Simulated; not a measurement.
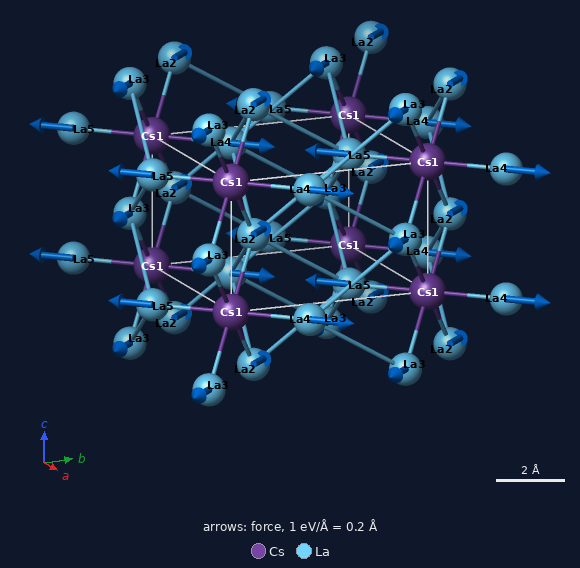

Starting geometry of solid CsLa4 (a generated structure, set up in Cmmm) (coarse preliminary run) with the computed forces as blue arrows. The picture is a ball-and-stick view of the cell of the calculation, seen slightly off an axis.

Computed with an electronic-structure code, DFT PBE, scalar-relativistic, plane waves, PAW. (plane-wave cutoff 420 eV; k-point mesh 4 × 4 × 4; occupations gaussian; smearing width 0.1 eV; no spin polarisation; cell and atoms relaxed; force threshold 0.04 eV/Å; at most 70 steps)

Q: Is this structure relaxed? If not, where do the atoms go?

A: It isn't relaxed: the largest force vector, on La atoms, is 7.10 eV/Å. The final displacements follow the starting forces only in part (cosine between the two patterns 0.62). The largest moves relative to the cell, 1.06 Å, are those of La2 and La3. La3 goes along [1 −1 0]. Cs stays in place. The drawn cell changes as follows: a = b 6.365 → 7.402 Å (+16.3 %), c 3.942 → 3.976 Å (+0.9 %), γ 92.8° → 74.8°; the volume changes by +31.8 %. Among the contacts that change: La2–La3 5.727 → 3.473 Å, La2–La3 (another image) 3.492 → 5.521 Å, Cs1–La4 2.504 → 3.319 Å, Cs1–La2 2.633 → 3.402 Å. New bonds form: La2–La3 (5.73 → 3.47 Å). Bond angles that change, for instance: La4–La3–La5 87.2° → 123.6°, La2–La4–La3 92.8° → 56.4°, La2–La4–La3 123.0° → 91.8°. The space group stays Cmmm (No. 65). Over 12 accepted moves (16 points after the start) the energy falls by 6.935 eV per cell of the calculation. Largest force component: 7.1 eV/Å at the start, 0.035 eV/Å at the end. The pressure goes from 28.13 to 0.07 GPa. The line search rejected the trial steps at points 6, 14 of the run. The SCF was repeated twice at an unchanged geometry on a basis and grid sized afresh for the cell, which shifted the energy by 53.2 meV per cell of the calculation at most.

Limits of the set-up: the k-point mesh is coarse for a cell with partly filled bands.

Timing: the PBE cell relaxation behind this (5 atoms in its input) took 3 min (wall time) on one thread of Arm Neoverse V2, with a peak memory of 0.5 GiB. Command: `dft run input.yaml --threads 1 --pin off --max-ram 2560MiB --backend cpu --events-out ev --progress --plain --runs-dir out`. The host was shared, so the time is rough. The program was a development build.
